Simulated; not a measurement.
# A ladder of methods for CH4BClS (SMILES CSBCl)

The species is CH4BClS (8 atoms), meant as a singlet with charge 0. SMILES: `CSBCl`. Geometry: relaxed at PBE0-D4/def2-TZVP. This is one conformer, not always the lowest.

Each level gives the vertical ionisation energy (to the doublet cation) (eV). The values are calculated.

| level | kind | program | value (eV) | CPU time (all runs) |
| --- | --- | --- | --- | --- |
| HF/cc-pVDZ | Hartree–Fock | unnamed code | 8.99 | 9.2 s |
| SVWN5/cc-pVDZ | LDA | unnamed code | 9.79 | 13 s |
| BLYP/cc-pVDZ | GGA | unnamed code | 9.43 | 22 s |
| revPBE/cc-pVDZ | GGA | unnamed code | 9.58 | 22 s |
| r2SCAN/cc-pVDZ | meta-GGA | unnamed code | 9.79 | 52 s |
| BHLYP/cc-pVDZ | global hybrid | unnamed code | 9.79 | 29 s |
| wB97X/cc-pVDZ | range-separated hybrid | unnamed code | 9.97 | 1.9 min |
| MP2/cc-pVDZ | perturbation theory | unnamed code | 9.84 | 9.9 s |
| CCSD/cc-pVDZ | coupled cluster or CI | unnamed code | 9.67 | 65 s |

The values span 8.99 to 9.97 eV. CPU times are rough (shared hosts).

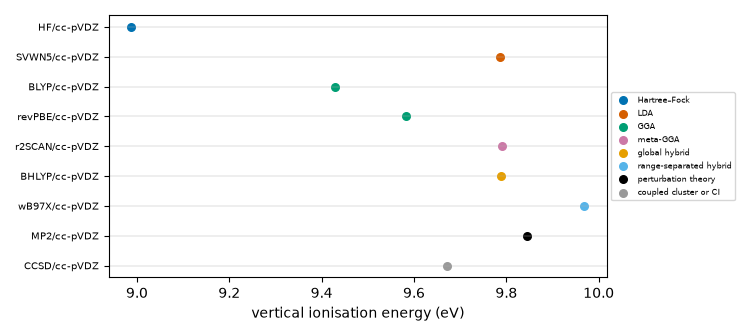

The values of the table, level by level.

Hardware used for the timed run behind this: one thread of Arm Neoverse V1. The machine was shared with other jobs. The program was a development build.
